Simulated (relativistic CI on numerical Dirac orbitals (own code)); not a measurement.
# Zr⁴⁺: relativistic CI calculation

- system: Zr⁴⁺.
- method: Dirac-Coulomb-Breit CI, KLI orbitals optimised for each configuration, model QED (radiative potential, 1s self-energy scaled to tabulated hydrogen-like ionisation energies), valence Slater integrals scaled by 0.8, multiplet model of core-to-valence dipole absorption in a parametric crystal field (relativistic CI on numerical Dirac orbitals, in-house)

**The input**
```
atom Zr  Z=40  charge=4  electrons=36
nucleus A=90  rms_radius_fm=4.2694
hamiltonian dirac-coulomb  breit=on  qed=on  c_scale=1
orbitals kli  potential=per-configuration
slater_scale 0.8
correlation none
mixing on
configurations
  [Ar] 3d10 4s2 4p6
  [Ne] 3s2 3p5 3d10 4s2 4p6 4d
end
absorption M2,3 T=80 lorentz=2 gauss=0.4
crystal_field D3d 10Dq=15850 Dsigma=910 Dtau=-110
```

The program writes its results to a structured record and prints no log; tables and figures of this report are taken from that record.

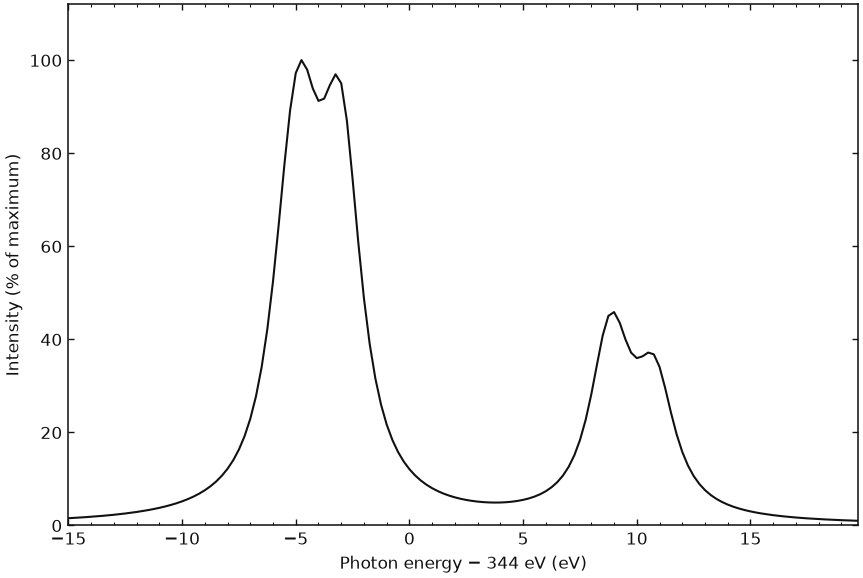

Figure 1. M₂,₃ X-ray absorption of Zr⁴⁺, [Kr], in a field of D3d symmetry with 10Dq = 15,850, Dσ = 910, Dτ = −110 cm⁻¹. Multiplet model: relativistic Dirac–Coulomb–Breit theory, one configuration a step, Slater integrals scaled by 0.8, 80 K, Voigt broadening (Lorentzian 2 eV, Gaussian 0.4 eV full widths), computed with a radial Dirac CI code. The main maxima lie at 339.3 eV (100), 340.8 eV (97), 352.9 eV (46) and 354.5 eV (37), heights in % of the largest; the centroid is at 343.9 eV. The lower edge holds 0.71 of the intensity (branching ratio, edges parted at 347 eV), and the core spin-orbit splitting of the orbitals is 14.0 eV. The ground state has S = 0.00.

**Key numbers**

| quantity | value |
| --- | --- |
| outcome | converged |
| hardware | 1 CPU thread, shared host |

**Notes**

Caveats: free-ion energies, so absolute edge positions are off by a few eV from solids.
